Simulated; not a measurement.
# Ni3P2: one candidate structure, part 2 of 3

Aim: relax Ni3P2 from this start, A-type sesquioxide type (P-3m1, No. 164), and see where it ends.

DFT PBE, scalar-relativistic, plane waves, PAW. The steps go on from the part before.

### Step 3. Rough relaxation on the coarse mesh

File input.yaml:

```yaml
crystal:
  lattice:
    - [3.5878838807, 0.0, 0.0]
    - [-1.7939419404, 3.1071985865, 0.0]
    - [0.0, 0.0, 5.5821645149]
  atoms:
    - { symbol: Ni, position: [0.0, 0.0, 0.0] }
    - { symbol: Ni, position: [0.3333333333, 0.6666666667, 0.645] }
    - { symbol: Ni, position: [0.6666666667, 0.3333333333, 0.355] }
    - { symbol: P, position: [0.3333333333, 0.6666666667, 0.245] }
    - { symbol: P, position: [0.6666666667, 0.3333333333, 0.755] }
basis:
  ecutwfc: 420
kpoints:
  mp_grid: { grid: [6, 6, 4] }
hamiltonian:
  xc: pbe
scf:
  occupations: { method: gaussian, width: 0.1 }
  lower_state_search: "off"
output:
  forces: true
  stress: true
  eigenvalues: true
relax:
  adjacent_minimum: "off"
  f_tol: 0.04
  max_steps: 70
  cell: { stress_tol: 0.4 }
```

Command:

```sh
> dft run input.yaml --threads 1 --pin off --max-ram 2560MiB --backend cpu --events-out ev --progress --plain --runs-dir out
```

Standard output:

```text
Warning: RAYON_NUM_THREADS=1 ignored (pool sized by the plan → 1); use --threads N
Engine: dft, aarch64-unknown-linux-gnu
Pseudopotentials: kind: paw
Pseudopotential: Ni, paw, valence charge 18, recommended cutoff 420 eV (normal), Ni.paw
Pseudopotential: P, paw, valence charge 5, recommended cutoff 420 eV (normal), P.paw
Functional definition: PBE
  parameter kappa = 0.804
  parameter beta = 0.06672455060314922
  exchange = pbe_x(kappa = kappa, mu = beta*pi^2/3)
  correlation = pbe_c(beta = beta)
Crystal: 5 atoms, lattice volume = 62.231 Å³
Basis set: ecut = 420 eV, 1201 PW (Γ), exchange–correlation on 48×48×80 points (8 copies of the dense FFT grid, shifted against one another)
Bands: 39, of which v1, the nominal top of the filled ones, is band 32 counted from 1 (31 counted from 0)
Symmetry: 12 space group operations
Space group: P-3m1 (ITA 164), of the structure as read, at distance tolerance 4.0e-5 Å
k-points: 24 of 144
Non-local potential: Ni, projectors of the file, l = 0: 3, l = 1: 2, l = 2: 3, l = 3: 1
Non-local potential: P, projectors of the file, l = 0: 2, l = 1: 2, l = 2: 2
PAW form: soft (Blöchl's): semilocal exchange-correlation on the pseudo side does not see the compensation charge
PAW one-centre angular grid: Ni, 590 points (default); XC on 64 Gauss nodes
PAW one-centre angular grid: P, 110 points (default); XC on 64 Gauss nodes
Initial density: superposition of atomic densities (neutral atoms: chi_scale 0, normalization atom), corrected by the library's trained network
Initial wavefunctions: pseudopotential atomic-orbital guess
Functional: x = pbe(κ = 0.804, μ = 0.2195149727645171), c = pbe(β = 0.06672455060314922)
SCF iter   1: F=—  HF=-19032.181713 eV  |F-HF|=—  |Δ(HF+E_count)|=         —  Δρ=8.53e-3  dr2=4.08e-2  ethr=1.77e-3  ⟨swp⟩=6.0  Hψ=3721  notcnv=0
preconditioner: auto → Kerker (q_TF=auto, 2.741 Å⁻¹)  [metal: Δε(μ)=0.078 eV  Ē_g=7.666 eV  σ=0.100 eV  W_gap=0.38  n_scr=22 (ndim 8)  ℏωp=29.8 eV  f_vac=0.008  D(μ)=2.51/eV (n_scr^D=22)]
SCF iter   2: F=—  HF=-19032.179545 eV  |F-HF|=—  |Δ(HF+E_count)|=   2.17e-3  Δρ=3.67e-3  dr2=1.06e-2  ethr=6.38e-5  ⟨swp⟩=1.5  Hψ=1143  notcnv=0
SCF iter   3: F=—  HF=-19032.178669 eV  |F-HF|=—  |Δ(HF+E_count)|=   8.76e-4  Δρ=1.10e-3  dr2=1.33e-3  ethr=1.65e-5  ⟨swp⟩=1.0  Hψ=882  notcnv=0
SCF iter   4: F=—  HF=-19032.178590 eV  |F-HF|=—  |Δ(HF+E_count)|=   7.86e-5  Δρ=2.38e-4  dr2=1.06e-4  ethr=2.08e-6  ⟨swp⟩=1.6  Hψ=1104  notcnv=0
SCF iter   5: F=—  HF=-19032.178576 eV  |F-HF|=—  |Δ(HF+E_count)|=   1.38e-5  Δρ=2.01e-4  dr2=2.92e-5  ethr=1.65e-7  ⟨swp⟩=2.0  Hψ=1427  notcnv=0
SCF iter   6: F=—  HF=-19032.178591 eV  |F-HF|=—  |Δ(HF+E_count)|=   1.44e-5  Δρ=7.15e-5  dr2=3.86e-6  ethr=4.56e-8  ⟨swp⟩=2.0  Hψ=1216  notcnv=0
SCF iter   7: F=—  HF=-19032.178591 eV  |F-HF|=—  |Δ(HF+E_count)|=   2.48e-8  Δρ=2.30e-5  dr2=3.86e-7  ethr=6.04e-9  ⟨swp⟩=2.3  Hψ=1312  notcnv=0
SCF iter   8: F=-19032.178591 eV  HF=-19032.178591 eV  |F-HF|=1.53e-8  |Δ(HF+E_count)|=   1.93e-9  Δρ=7.19e-6  dr2=4.09e-8  ethr=1.56e-10  ⟨swp⟩=9.3  Hψ=4326  notcnv=0
SCF 1 converged in 8 iterations: F = -19032.178591 eV  dr2 = 4.09e-8
relax step   1: F+E_penalty+E_count = -19032.17859069 eV  Δ(F+E_penalty+E_count) = +0.000e0 eV  max|allowed force component| = 8.535e-1 eV/Å  Δτ_max = 0.0000 Å  P = +4.154 GPa  Ω = 62.231 Å³  (8 SCF iters, dr2 threshold 1.00e-7 eV, accepted)
Crystal: 5 atoms, lattice volume = 62.040 Å³
Basis set: ecut = 420 eV, 1183 PW (Γ), exchange–correlation on 48×48×80 points (8 copies of the dense FFT grid, shifted against one another)
Initial density: handed on by an earlier stage of this run
Initial wavefunctions: those handed on with the density
iter 1 solved again at ethr=9.32e-5 eV; its pass at ethr=3.10e-3 eV (dr2=5.97e-2 eV) is discarded
SCF iter   1: F=—  HF=-19032.308815 eV  |F-HF|=—  |Δ(HF+E_count)|=         —  Δρ=1.31e-2  dr2=6.19e-2  ethr=9.32e-5  ⟨swp⟩=2.0  Hψ=5201  notcnv=0
preconditioner: auto → Resta (q_TF=auto, 2.742 Å⁻¹)  ε∞=16.2  [insulator: Δε(μ)=0.116 eV  Ē_g=7.639 eV  σ=0.100 eV  W_gap=0.58  n_scr=22 (ndim 8)  ℏωp=29.8 eV  f_vac=0.009  D(μ)=2.75/eV (n_scr^D=22)  ε∞_Penn≈16.2]
SCF iter   2: F=—  HF=-19032.302146 eV  |F-HF|=—  |Δ(HF+E_count)|=   6.67e-3  Δρ=4.53e-3  dr2=7.69e-3  ethr=9.32e-5  ⟨swp⟩=1.1  Hψ=940  notcnv=0
SCF iter   3: F=—  HF=-19032.301030 eV  |F-HF|=—  |Δ(HF+E_count)|=   1.12e-3  Δρ=8.46e-4  dr2=3.32e-4  ethr=1.20e-5  ⟨swp⟩=2.4  Hψ=1391  notcnv=0
SCF iter   4: F=—  HF=-19032.301075 eV  |F-HF|=—  |Δ(HF+E_count)|=   4.51e-5  Δρ=3.10e-4  dr2=5.86e-5  ethr=5.19e-7  ⟨swp⟩=2.1  Hψ=1588  notcnv=0
SCF iter   5: F=—  HF=-19032.301073 eV  |F-HF|=—  |Δ(HF+E_count)|=   2.35e-6  Δρ=1.71e-4  dr2=1.53e-5  ethr=9.15e-8  ⟨swp⟩=2.4  Hψ=1474  notcnv=0
SCF iter   6: F=—  HF=-19032.301072 eV  |F-HF|=—  |Δ(HF+E_count)|=   1.02e-6  Δρ=3.13e-5  dr2=4.72e-7  ethr=7.81e-10  ⟨swp⟩=5.7  Hψ=5131  notcnv=0
SCF iter   7: F=-19032.301072 eV  HF=-19032.301072 eV  |F-HF|=8.00e-8  |Δ(HF+E_count)|=   1.27e-7  Δρ=1.93e-5  dr2=1.31e-7  ethr=7.38e-10  ⟨swp⟩=5.4  Hψ=3912  notcnv=0
SCF 2 converged in 7 iterations: F = -19032.301072 eV  dr2 = 1.31e-7
relax step   2: F+E_penalty+E_count = -19032.30107159 eV  Δ(F+E_penalty+E_count) = -1.225e-1 eV  max|allowed force component| = 3.361e-1 eV/Å  Δτ_max = 0.0432 Å  P = +2.046 GPa  Ω = 62.040 Å³  energy of the carried Pulay correction = +6.257e-5 eV  (7 SCF iters, dr2 threshold 5.00e-7 eV, accepted)
Crystal: 5 atoms, lattice volume = 62.069 Å³
Basis set: ecut = 420 eV, 1229 PW (Γ), exchange–correlation on 48×48×80 points (8 copies of the dense FFT grid, shifted against one another)
iter 1 solved again at ethr=3.05e-5 eV; its pass at ethr=3.10e-3 eV (dr2=1.95e-2 eV) is discarded
SCF iter   1: F=—  HF=-19032.338070 eV  |F-HF|=—  |Δ(HF+E_count)|=         —  Δρ=7.24e-3  dr2=2.08e-2  ethr=3.05e-5  ⟨swp⟩=2.0  Hψ=5278  notcnv=0
preconditioner: auto → LDOS  [metal: Δε(μ)=0.021 eV  Ē_g=7.595 eV  σ=0.100 eV  W_gap=0.12  n_scr=22 (ndim 8)  ℏωp=29.8 eV  f_vac=0.013  D(μ)=3.82/eV (n_scr^D=34)  β→1.0]
SCF iter   2: F=—  HF=-19032.343766 eV  |F-HF|=—  |Δ(HF+E_count)|=   5.70e-3  Δρ=7.67e-3  dr2=3.72e-2  ethr=3.05e-5  ⟨swp⟩=2.2  Hψ=1811  notcnv=0
SCF iter   3: F=—  HF=-19032.333814 eV  |F-HF|=—  |Δ(HF+E_count)|=   9.95e-3  Δρ=1.42e-3  dr2=2.86e-3  ethr=3.05e-5  ⟨swp⟩=2.0  Hψ=1428  notcnv=0
SCF iter   4: F=—  HF=-19032.333562 eV  |F-HF|=—  |Δ(HF+E_count)|=   2.52e-4  Δρ=2.04e-3  dr2=2.04e-3  ethr=4.46e-6  ⟨swp⟩=2.1  Hψ=1370  notcnv=0
SCF iter   5: F=—  HF=-19032.333468 eV  |F-HF|=—  |Δ(HF+E_count)|=   9.34e-5  Δρ=8.62e-4  dr2=2.81e-4  ethr=3.19e-6  ⟨swp⟩=1.0  Hψ=938  notcnv=0
SCF iter   6: F=—  HF=-19032.333446 eV  |F-HF|=—  |Δ(HF+E_count)|=   2.20e-5  Δρ=1.31e-4  dr2=8.72e-6  ethr=4.39e-7  ⟨swp⟩=2.1  Hψ=1363  notcnv=0
SCF iter   7: F=—  HF=-19032.333447 eV  |F-HF|=—  |Δ(HF+E_count)|=   6.00e-7  Δρ=8.71e-5  dr2=3.94e-6  ethr=1.36e-8  ⟨swp⟩=1.9  Hψ=1297  notcnv=0
SCF iter   8: F=-19032.333447 eV  HF=-19032.333447 eV  |F-HF|=4.11e-9  |Δ(HF+E_count)|=   7.61e-9  Δρ=1.23e-5  dr2=3.79e-8  ethr=7.81e-10  ⟨swp⟩=4.5  Hψ=4466  notcnv=0
SCF 3 converged in 8 iterations: F = -19032.333447 eV  dr2 = 3.79e-8
relax step   3: F+E_penalty+E_count = -19032.33344698 eV  Δ(F+E_penalty+E_count) = -3.238e-2 eV  max|allowed force component| = 1.187e-1 eV/Å  Δτ_max = 0.0363 Å  P = +0.441 GPa  Ω = 62.069 Å³  energy of the carried Pulay correction = +5.306e-5 eV  (8 SCF iters, dr2 threshold 5.00e-7 eV, accepted)
Crystal: 5 atoms, lattice volume = 62.123 Å³
Basis set: ecut = 420 eV, 1241 PW (Γ), exchange–correlation on 48×48×80 points (8 copies of the dense FFT grid, shifted against one another)
iter 1 solved again at ethr=1.11e-5 eV; its pass at ethr=3.10e-3 eV (dr2=7.10e-3 eV) is discarded
SCF iter   1: F=—  HF=-19032.340093 eV  |F-HF|=—  |Δ(HF+E_count)|=         —  Δρ=3.51e-3  dr2=7.18e-3  ethr=1.11e-5  ⟨swp⟩=2.0  Hψ=5218  notcnv=0
preconditioner: auto → LDOS  [metal: Δε(μ)=0.062 eV  Ē_g=7.579 eV  σ=0.100 eV  W_gap=0.34  n_scr=22 (ndim 8)  ℏωp=29.8 eV  f_vac=0.013  D(μ)=3.83/eV (n_scr^D=34)  β→1.0]
SCF iter   2: F=—  HF=-19032.341681 eV  |F-HF|=—  |Δ(HF+E_count)|=   1.59e-3  Δρ=4.45e-3  dr2=1.34e-2  ethr=1.11e-5  ⟨swp⟩=2.0  Hψ=1784  notcnv=0
SCF iter   3: F=—  HF=-19032.338097 eV  |F-HF|=—  |Δ(HF+E_count)|=   3.58e-3  Δρ=5.49e-4  dr2=2.44e-4  ethr=1.11e-5  ⟨swp⟩=2.0  Hψ=1357  notcnv=0
SCF iter   4: F=—  HF=-19032.338073 eV  |F-HF|=—  |Δ(HF+E_count)|=   2.46e-5  Δρ=1.70e-4  dr2=4.67e-6  ethr=3.80e-7  ⟨swp⟩=2.0  Hψ=1704  notcnv=0
SCF iter   5: F=—  HF=-19032.338076 eV  |F-HF|=—  |Δ(HF+E_count)|=   2.72e-6  Δρ=1.62e-4  dr2=1.06e-5  ethr=7.81e-10  ⟨swp⟩=9.0  Hψ=5159  notcnv=0
SCF iter   6: F=—  HF=-19032.338075 eV  |F-HF|=—  |Δ(HF+E_count)|=   4.87e-7  Δρ=9.14e-5  dr2=4.01e-6  ethr=7.29e-9  ⟨swp⟩=2.0  Hψ=1212  notcnv=0
SCF iter   7: F=—  HF=-19032.338075 eV  |F-HF|=—  |Δ(HF+E_count)|=   1.91e-7  Δρ=3.53e-5  dr2=6.17e-7  ethr=6.27e-9  ⟨swp⟩=1.0  Hψ=936  notcnv=0
SCF iter   8: F=-19032.338075 eV  HF=-19032.338075 eV  |F-HF|=8.10e-8  |Δ(HF+E_count)|=   3.21e-8  Δρ=1.22e-5  dr2=8.33e-8  ethr=7.81e-10  ⟨swp⟩=5.2  Hψ=3766  notcnv=0
SCF 4 converged in 8 iterations: F = -19032.338075 eV  dr2 = 8.33e-8
relax step   4: F+E_penalty+E_count = -19032.33807479 eV  Δ(F+E_penalty+E_count) = -4.628e-3 eV  max|allowed force component| = 6.300e-2 eV/Å  Δτ_max = 0.0251 Å  P = -0.073 GPa  Ω = 62.123 Å³  energy of the carried Pulay correction = +3.532e-5 eV  (8 SCF iters, dr2 threshold 5.00e-7 eV, accepted)
Crystal: 5 atoms, lattice volume = 62.019 Å³
iter 1 solved again at ethr=1.48e-5 eV; its pass at ethr=3.10e-3 eV (dr2=9.50e-3 eV) is discarded
SCF iter   1: F=—  HF=-19032.341452 eV  |F-HF|=—  |Δ(HF+E_count)|=         —  Δρ=3.88e-3  dr2=8.41e-3  ethr=1.48e-5  ⟨swp⟩=2.0  Hψ=4535  notcnv=0
preconditioner: auto → LDOS  [metal: Δε(μ)=0.022 eV  Ē_g=7.592 eV  σ=0.100 eV  W_gap=0.12  n_scr=22 (ndim 8)  ℏωp=29.8 eV  f_vac=0.013  D(μ)=3.78/eV (n_scr^D=34)  β→1.0]
SCF iter   2: F=—  HF=-19032.342444 eV  |F-HF|=—  |Δ(HF+E_count)|=   9.92e-4  Δρ=3.71e-3  dr2=1.09e-2  ethr=1.31e-5  ⟨swp⟩=2.0  Hψ=1670  notcnv=0
SCF iter   3: F=—  HF=-19032.339370 eV  |F-HF|=—  |Δ(HF+E_count)|=   3.07e-3  Δρ=4.96e-4  dr2=6.47e-5  ethr=1.31e-5  ⟨swp⟩=2.0  Hψ=1352  notcnv=0
SCF iter   4: F=—  HF=-19032.339376 eV  |F-HF|=—  |Δ(HF+E_count)|=   6.05e-6  Δρ=4.61e-4  dr2=1.03e-4  ethr=1.01e-7  ⟨swp⟩=2.0  Hψ=1707  notcnv=0
SCF iter   5: F=—  HF=-19032.339373 eV  |F-HF|=—  |Δ(HF+E_count)|=   2.50e-6  Δρ=2.60e-4  dr2=3.50e-5  ethr=1.01e-7  ⟨swp⟩=1.0  Hψ=936  notcnv=0
SCF iter   6: F=—  HF=-19032.339372 eV  |F-HF|=—  |Δ(HF+E_count)|=   1.25e-6  Δρ=1.03e-4  dr2=4.56e-6  ethr=5.46e-8  ⟨swp⟩=1.2  Hψ=944  notcnv=0
SCF iter   7: F=—  HF=-19032.339372 eV  |F-HF|=—  |Δ(HF+E_count)|=   4.10e-7  Δρ=2.72e-5  dr2=3.59e-7  ethr=7.13e-9  ⟨swp⟩=2.0  Hψ=1255  notcnv=0
SCF iter   8: F=-19032.339372 eV  HF=-19032.339372 eV  |F-HF|=4.44e-10  |Δ(HF+E_count)|=   3.88e-9  Δρ=3.73e-6  dr2=2.65e-9  ethr=3.88e-10  ⟨swp⟩=6.3  Hψ=4254  notcnv=0
SCF 5 converged in 8 iterations: F = -19032.339372 eV  dr2 = 2.65e-9
relax step   5: F+E_penalty+E_count = -19032.33937160 eV  Δ(F+E_penalty+E_count) = -1.297e-3 eV  max|allowed force component| = 6.028e-3 eV/Å  Δτ_max = 0.0247 Å  P = +0.243 GPa  Ω = 62.019 Å³  energy of the carried Pulay correction = +6.936e-5 eV  (8 SCF iters, dr2 threshold 2.48e-7 eV, accepted)
Basis set: ecut = 420 eV, 1241 PW (Γ), exchange–correlation on 50×50×72 points (8 copies of the dense FFT grid, shifted against one another)
Initial wavefunctions: pseudopotential atomic-orbital guess (no wavefunctions were taken with the density)
iter 1 solved again at ethr=4.19e-7 eV; its pass at ethr=3.10e-3 eV (dr2=2.68e-4 eV) is discarded
SCF iter   1: F=—  HF=-19032.337492 eV  |F-HF|=—  |Δ(HF+E_count)|=         —  Δρ=9.34e-4  dr2=1.28e-5  ethr=4.19e-7  ⟨swp⟩=3.0  Hψ=5979  notcnv=0
preconditioner: auto → LDOS  [metal: Δε(μ)=0.020 eV  Ē_g=7.592 eV  σ=0.100 eV  W_gap=0.11  n_scr=22 (ndim 8)  ℏωp=29.8 eV  f_vac=0.012  D(μ)=3.78/eV (n_scr^D=34)  β→1.0]
SCF iter   2: F=—  HF=-19032.339469 eV  |F-HF|=—  |Δ(HF+E_count)|=   1.98e-3  Δρ=4.68e-4  dr2=8.74e-5  ethr=2.00e-8  ⟨swp⟩=2.0  Hψ=1706  notcnv=0
SCF iter   3: F=—  HF=-19032.339456 eV  |F-HF|=—  |Δ(HF+E_count)|=   1.31e-5  Δρ=1.28e-4  dr2=5.73e-6  ethr=2.00e-8  ⟨swp⟩=2.0  Hψ=1705  notcnv=0
SCF iter   4: F=—  HF=-19032.339452 eV  |F-HF|=—  |Δ(HF+E_count)|=   4.65e-6  Δρ=9.95e-5  dr2=4.04e-6  ethr=8.95e-9  ⟨swp⟩=2.0  Hψ=1635  notcnv=0
SCF iter   5: F=—  HF=-19032.339451 eV  |F-HF|=—  |Δ(HF+E_count)|=   4.04e-7  Δρ=6.48e-5  dr2=1.54e-6  ethr=6.31e-9  ⟨swp⟩=2.3  Hψ=1221  notcnv=0
SCF iter   6: F=—  HF=-19032.339451 eV  |F-HF|=—  |Δ(HF+E_count)|=   2.55e-7  Δρ=1.58e-5  dr2=9.32e-8  ethr=2.41e-9  ⟨swp⟩=2.0  Hψ=1118  notcnv=0
SCF iter   7: F=-19032.339451 eV  HF=-19032.339451 eV  |F-HF|=1.09e-10  |Δ(HF+E_count)|=   1.49e-8  Δρ=1.90e-6  dr2=1.29e-9  ethr=5.00e-12  ⟨swp⟩=4.5  Hψ=4283  notcnv=0
SCF 6 converged in 7 iterations: F = -19032.339451 eV  dr2 = 1.29e-9
relax step   6: F+E_penalty+E_count = -19032.33945094 eV  Δ(F+E_penalty+E_count) = -7.934e-5 eV  max|allowed force component| = 5.700e-3 eV/Å  Δτ_max = 0.0000 Å  P = +0.274 GPa  Ω = 62.019 Å³  stress off target by 2.75e-1 GPa  SCF on the basis re-selected at this cell (its energy is not comparable with the rows above)  (7 SCF iters)
basis re-selected at this cell: Δ(F+E_penalty+E_count) = -7.934e-5 eV, ΔP = +0.031 GPa vs the last step (what re-selecting the basis moved, of the pressure what is left beyond the Pulay correction that the steps carried, after the strain that the cell walked since its last selection, with what the two solves' SCF thresholds leave and, on support functions, any second-order correction that the steps lacked; it is no measure of the basis error at this ecutwfc). The dense FFT grid was sized anew with the basis: this SCF ran on 25×25×36 points, the steps before it on 24×24×40, so part of this shift can come from that change (see relax.cell in the input reference). This SCF's stress stands 2.75e-1 GPa from its target on what of the cell is left free (relax.cell.stress_tol is 4.00e-1 GPa) and its largest allowed force component is 5.70e-3 eV/Å (relax.f_tol is 4.00e-2 eV/Å): within both
SCF converged after 7 iterations
Free energy (F): -19032.339451 eV
Harris-Foulkes:  -19032.339451 eV  (|F-HF|=1.09e-10)
Internal energy: -19032.320538 eV  (E = F + TS)
E sigma→0 (E₀):  -19032.329995 eV
Entropy (-TS):   -0.018913 eV (-3.783 meV/atom)
Fermi energy:    14.917721 eV
--- Per-component energies (eV) ---
  E_band       = -978.423398
  E_kinetic    = 997.985603
  E_local      = -12695.396471  (includes V_loc(G=0)·N_el)
  E_nonlocal   = 1981.329092
  E_hartree    = 5398.595157
  E_xc         = -380.153129
  E_vxc        = -453.459863  (∫ρ·V_xc dr)
  E_paw        = -6036.012167  (= ΣΔE_a)
  E_vpaw       = -1606.077217  (= ΣTr[D̂ρ^β])
  E_aug_tail   = 0.001556  (compensation charges beyond the density's cutoff)
  E_ewald      = -8298.670179
  E_smearing   = -0.018913  (= −TS)
  E_closure    = -0.000000  (closes the sum)
  Σ components = -19032.339451   (vs F -19032.339451, Δ=0.00e0)
--- Forces (eV/Å), atoms counted from 1 ---
  atom   1  Ni     0.00000000    -0.00000000     0.00000000
  atom   2  Ni    -0.00000000     0.00000000    -0.00542257
  atom   3  Ni     0.00000000    -0.00000000     0.00542257
  atom   4  P      0.00000000    -0.00000000    -0.00569951
  atom   5  P     -0.00000000     0.00000000     0.00569951
  max |Σ_I F_I| component: 2.31e-17 eV/Å
--- Stress (GPa, compression-positive) ---
        0.274839      -0.000000       0.000000
       -0.000000       0.274839      -0.000000
        0.000000      -0.000000       0.271611
  P = ⅓ Tr σ = 0.2738 GPa (2.738 kbar)
--- Band table (eV; the first three rows and the last of 24) ---
  k-point 0: bands = ["-88.7824", "-88.7784", "-88.5895", "-49.2137", "-49.2137", "-49.2002", "-49.2002", "-49.1914", "-49.1721", "-49.0487", "-49.0487", "-48.9044", "0.8145", "3.7972", "7.8008", "9.8128", "9.8128", "10.4414", "10.4414", "11.3732", "11.3732", "12.0276", "12.4003", "12.9307", "12.9307", "12.9452", "12.9452", "13.2100", "13.2100", "13.4589", "16.2481", "16.5977", "16.5977", "16.9290", "16.9290", "18.3144", "19.6090", "19.9576", "19.9576"]
  k-point 1: bands = ["-88.7824", "-88.7784", "-88.5895", "-49.2139", "-49.2139", "-49.1999", "-49.1999", "-49.1916", "-49.1719", "-49.0487", "-49.0487", "-48.9045", "1.0968", "3.1365", "8.3483", "9.7073", "9.7073", "10.4815", "10.4815", "11.5988", "11.5988", "11.9294", "12.5013", "12.5013", "12.5775", "12.9446", "12.9446", "13.4129", "13.5722", "13.5722", "16.2333", "16.4754", "16.4754", "17.2078", "17.2078", "18.0870", "19.3795", "19.3795", "20.2777"]
  k-point 2: bands = ["-88.7824", "-88.7784", "-88.5895", "-49.2142", "-49.2142", "-49.1996", "-49.1996", "-49.1919", "-49.1716", "-49.0488", "-49.0488", "-48.9045", "1.6863", "2.2447", "8.8687", "9.6218", "9.6218", "10.5120", "10.5120", "11.6205", "11.8626", "11.8626", "12.3279", "12.3279", "12.7596", "12.7596", "13.0138", "13.2385", "13.8161", "13.8161", "16.3982", "16.3982", "16.6306", "17.5652", "17.5652", "17.7495", "18.7627", "18.7627", "20.0842"]
  k-point 23: bands = ["-88.7805", "-88.7805", "-88.5895", "-49.2175", "-49.2124", "-49.2124", "-49.1980", "-49.1775", "-49.1775", "-49.0488", "-49.0488", "-48.9043", "3.5982", "3.5982", "7.9929", "7.9929", "8.5005", "9.9564", "10.8259", "10.8259", "11.8326", "11.8858", "12.0820", "12.0820", "12.1813", "12.9333", "12.9333", "13.0697", "13.1456", "13.1456", "14.1211", "14.1211", "14.2196", "17.0410", "17.0410", "20.5346", "20.5346", "21.1638", "22.5550"]
--- Relaxed structure (5 steps of the walk, 5 accepted, 1 SCFs on fresh bases) ---
  F+E_penalty+E_count = -19032.33945094 eV   max|allowed force component| = 5.700e-3 eV/Å   (the final SCF, on the basis selected at the relaxed cell)
  cell:  # Å, volume = 62.0192 Å³
    - [3.7041673241005215, 2.980312211894468e-11, -4.3271407085946875e-18]
    - [-1.852083662076071, 3.2079030025243753, 5.910984133607788e-18]
    - [-6.7323280568478485e-18, 6.732328056591561e-18, 5.219328104872539]
  atoms:
    - { symbol: Ni, position: [3.950682923733975e-34, -1.9576247130063316e-34, 4.967333099428281e-19] }
    - { symbol: Ni, position: [0.33333333333333326, 0.6666666666666666, 0.6666478229095442] }
    - { symbol: Ni, position: [0.6666666666666665, 0.3333333333333333, 0.3333521770904557] }
    - { symbol: P, position: [0.33333333333333326, 0.6666666666666666, 0.2346248445023579] }
    - { symbol: P, position: [0.6666666666666665, 0.3333333333333333, 0.7653751554976422] }
```

Wall time 27 s (1 thread of Arm Neoverse V1, shared host); peak memory 0.35 GiB.

Relaxation path:

```csv
step,E - E(step 1) (eV/cell),largest force component (eV/Å),pressure (GPa),volume (Å³)
1,0.0000,0.8535,4.15,62.23
2,-0.1225,0.3361,2.05,62.04
3,-0.1549,0.1187,0.44,62.07
4,-0.1595,0.0630,-0.07,62.12
5,-0.1608,0.0060,0.24,62.02
6,-0.1609,0.0057,0.27,62.02
```

Step 1 is the start. Step 6 repeats the geometry before it on a plane-wave basis chosen anew for that cell, so its energy need not be comparable with the rows above.

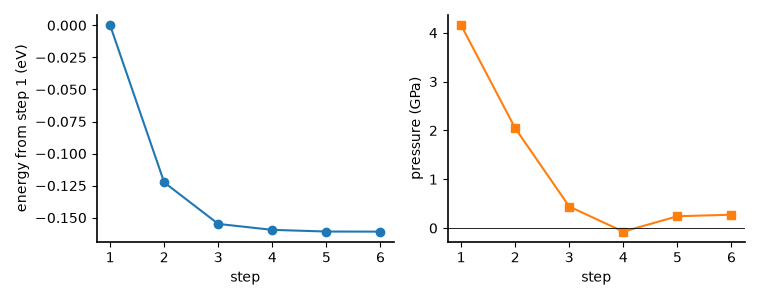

Energy and pressure along the relaxation.

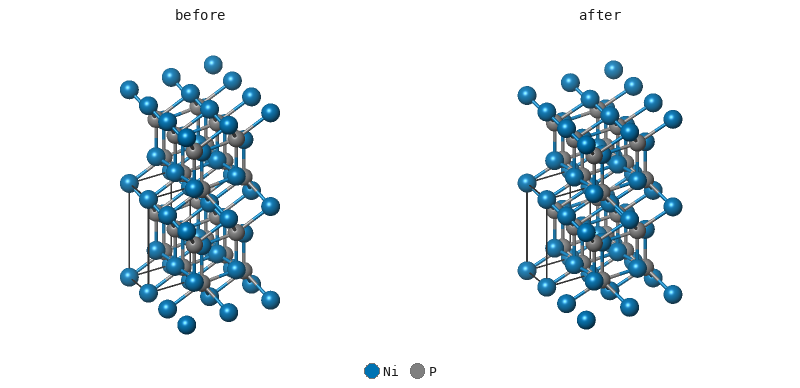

The structure before (left) and after (right) the relaxation, drawn at the same scale.

|  | before | after | change |
| --- | --- | --- | --- |
| a (Å) | 3.588 | 3.704 | +3.2 % |
| b (Å) | 3.588 | 3.704 | +3.2 % |
| c (Å) | 5.582 | 5.219 | -6.5 % |
| volume (Å³/atom) | 12.45 | 12.40 | -0.3 % |
| shortest distance (Å) | 2.161 | 2.200 | +1.8 % |
| space group (0.01 Å) | P-3m1 | P-3m1 | same |

Forces and stress were held to the start's 12 operations: a distortion of lower symmetry was not tested.

(Part 2 of 3 ends here.)
